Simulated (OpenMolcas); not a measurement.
**[CH3]− (SMILES [CH3-]) at FNO-MP2/def2-QZVPP (RICD fitting, virtual fraction 0.5)**

What is the energy difference between two shapes of [CH3]− at FNO-MP2/def2-QZVPP (RICD fitting, virtual fraction 0.5)? 

The results are computed with OpenMolcas 26.06.

5 further runs of the same task are left out: 5 set aside as unsound or not needed.

### 1 The molecule

[CH3]−: 4 atoms, total charge -1, spin state singlet. As SMILES, `[CH3-]`. The coordinates come from a GFN2-xTB relaxation.

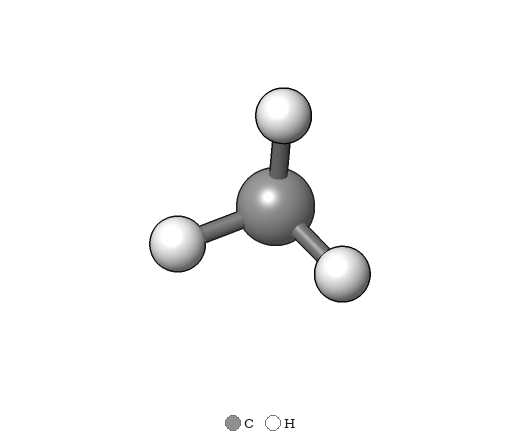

Viewed from a chosen angle; carbon grey, hydrogen white.

### 2 The energy at FNO-MP2/def2-QZVPP (RICD fitting, virtual fraction 0.5)

Input file mol.inp:

```
>>> EXPORT MOLCAS_PRINT=2

&GATEWAY
  BasLib=$CurrDir
  Coord
  4
  bohr
  C     -0.31312762    -0.33194929     0.55903768
  H      0.26862457     1.73148046     0.86925512
  H     -1.48564599    -0.19365913    -1.25808517
  H      1.53014904    -1.20587203    -0.17022653
  Basis=def2-QZVPP
  Group=NoSym
  RICD

&SEWARD

&SCF
  Charge=-1
  PrOrbitals=1 1

&MBPT2
  FNOMP2=0.5
  DoMP2
  Frozen=1
```

The basis set def2-QZVPP is read from a file made from the Basis Set Exchange's data (not shown).

The run is started by

```
$ export MOLCAS_MEM=1860
$ pymolcas mol.inp > mol.log
```

Standard output (excerpt; [...] marks lines left out):

```text
--- Start Module: gateway ---
[...]
--- Stop Module: gateway /rc=_RC_ALL_IS_WELL_ ---
[...]
      Basis functions          147
[...]
--- Start Module: scf ---
[...]
       Convergence after  13 Iterations
[...]
::    Total SCF energy                                -39.5181355219
[...]
      Total spin, S                                     0.0000000000
[...]
      Total electronic charge=   10.000000
      Total            charge=   -1.000000
[...]
      Dipole Moment (debye):
      Origin of the operator (angstrom)=   -0.1212   -0.1285    0.2164
                   X=  6.9858E-01               Y=  7.4075E-01               Z= -1.2451E+00           Total=  1.6084E+00
      Center of Charge (angstrom)
[...]
--- Stop Module: scf /rc=_RC_ALL_IS_WELL_ ---
[...]
--- Start Module: mbpt2 ---
[...]
WARNING!
Default frozen orbitals as non valence orbitals is overwritten by user input.
Default values:   1
[...]
       Reference weight ( Cref**2 )         =        0.92309
::    Total MBPT2 energy                              -39.7370493211
[...]
--- Stop Module: mbpt2 /rc=_RC_ALL_IS_WELL_ ---
[...]
```

Wall time 11 s (1 thread of Arm Neoverse V1, shared host).

### 3 The distorted shape, same level

Input file mol.inp:

```
&GATEWAY
 BASLIB = $CurrDir
 COORD
 4
 bohr
 C     -0.21266600    -0.60582919     0.51604641
 H      0.19319237     1.65543410     0.81276365
 H     -1.50052002    -0.23949822    -1.30074385
 H      1.54309177    -1.19693552    -0.19318859
 BASIS = def2-QZVPP
 GROUP = NoSym
 RICD

&SEWARD

&SCF
 CHARGE = -1
 PRORBITALS = 1 1

&MBPT2
 FNOMP2 = 0.5
 DOMP2
 FROZEN = 1
```

The basis set def2-QZVPP is read from a file made from the Basis Set Exchange's data (not shown).

The run is started by

```
$ export MOLCAS_MEM=1860
$ pymolcas mol.inp > mol.log
```

Standard output (excerpt; [...] marks lines left out):

```text
--- Start Module: gateway ---
[...]
--- Stop Module: gateway /rc=_RC_ALL_IS_WELL_ ---
[...]
      Basis functions          147
[...]
--- Start Module: scf ---
[...]
       Convergence after  13 Iterations
[...]
::    Total SCF energy                                -39.5069969300
[...]
      Total spin, S                                     0.0000000000
[...]
      Total electronic charge=   10.000000
      Total            charge=   -1.000000
[...]
      Dipole Moment (debye):
      Origin of the operator (angstrom)=   -0.0815   -0.2483    0.1939
                   X=  8.9815E-01               Y=  5.0825E-01               Z= -1.2777E+00           Total=  1.6424E+00
      Center of Charge (angstrom)
[...]
--- Stop Module: scf /rc=_RC_ALL_IS_WELL_ ---
[...]
--- Start Module: mbpt2 ---
[...]
WARNING!
Default frozen orbitals as non valence orbitals is overwritten by user input.
Default values:   1
[...]
       Reference weight ( Cref**2 )         =        0.92243
::    Total MBPT2 energy                              -39.7261621750
[...]
--- Stop Module: mbpt2 /rc=_RC_ALL_IS_WELL_ ---
[...]
```

It took 11 s on 1 thread of Arm Neoverse V1, shared host.

### 4 Outcome

At FNO-MP2/def2-QZVPP (RICD fitting, virtual fraction 0.5), 1 core orbital frozen:

| quantity | value |
| --- | --- |
| first shape: total energy | -39.73705 Eh |
| first shape: HOMO energy (Hartree–Fock orbitals) | -1.03 eV |
| first shape: LUMO energy (Hartree–Fock orbitals) | 8.17 eV |
| first shape: HOMO–LUMO gap (to an unbound level, set by the basis) | 9.20 eV |
| first shape: correlation energy (1 core orbital frozen) | -218.9 mEh |
| distorted shape: total energy | -39.72616 Eh |
| distorted shape: HOMO energy (Hartree–Fock orbitals) | -1.24 eV |
| distorted shape: LUMO energy (Hartree–Fock orbitals) | 8.13 eV |
| distorted shape: HOMO–LUMO gap (to an unbound level, set by the basis) | 9.37 eV |
| distorted shape: correlation energy (1 core orbital frozen) | -219.2 mEh |
| energy change with the atoms displaced | 0.296 eV |

What this shows: With the atoms displaced the energy rises by 0.30 eV (28.6 kJ/mol). The first shape isn't relaxed at this level, so the change isn't measured from a minimum. Mulliken charges (first shape) of the mean-field density run from -0.88 on C1 to -0.04 on H2; in a basis this large or diffuse they mean little. Mulliken charges (distorted shape) of the mean-field density run from -0.85 on C1 to +0.02 on H4; in a basis this large or diffuse they mean little.
